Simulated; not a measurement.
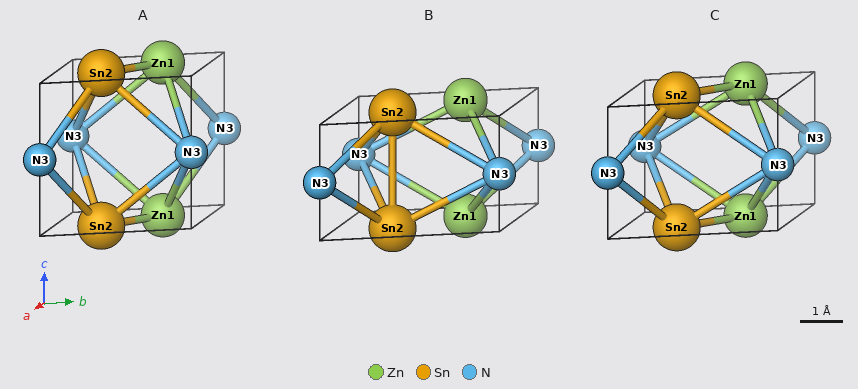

3 geometries from one relaxation of solid ZnSnN (a generated structure, set up in P-6m2) (coarse preliminary run), in shuffled order. A ball-and-stick model of the cell of the calculation, seen slightly off an axis.

Computed with an electronic-structure code, DFT PBE, scalar-relativistic, plane waves, PAW. Set-up: plane-wave cutoff 420 eV; k-point mesh 6 × 6 × 4; occupations gaussian; smearing width 0.1 eV; no spin polarisation; cell and atoms relaxed; force threshold 0.04 eV/Å; at most 70 steps.

Q: Put them in the order of the run, from the start to the converged end.

A: A, C, B. They are steps 0, 4, 12, at +544 meV per atom, +75.2 meV per atom relative to the last. The atoms keep their places relative to the cell (all moves are under 0.005 Å). The drawn cell changes as follows: a = b 3.863 → 4.577 Å (+18.5 %), c 3.740 → 2.836 Å (−24.2 %); the volume changes by +6.4 %. Among the contacts that change: Sn2–Sn2 3.740 → 2.836 Å, Zn1–Sn2 2.230 → 2.643 Å, Sn2–N3 2.911 → 2.999 Å, Zn1–N3 2.911 → 2.999 Å. The space group stays P-6m2 (No. 187). After 9 accepted moves (12 points after the start) the energy has fallen by 544 meV per atom. All forces vanish by symmetry, so only the cell relaxes. Pressure: 23.20 GPa at the start and −0.28 GPa at the end. The line search rejected the trial step at point 7 of the run, counted from 0. At 2 points the geometry stayed and the basis and grid were re-selected for the new cell (energy shift of 30.4 meV per atom at most each time). The run took 31 s on 1 thread of Arm Neoverse V2 (shared host), peak memory 0.34 GiB.

Limits of the set-up: the k-point mesh may be coarse for a cell with partly filled bands.
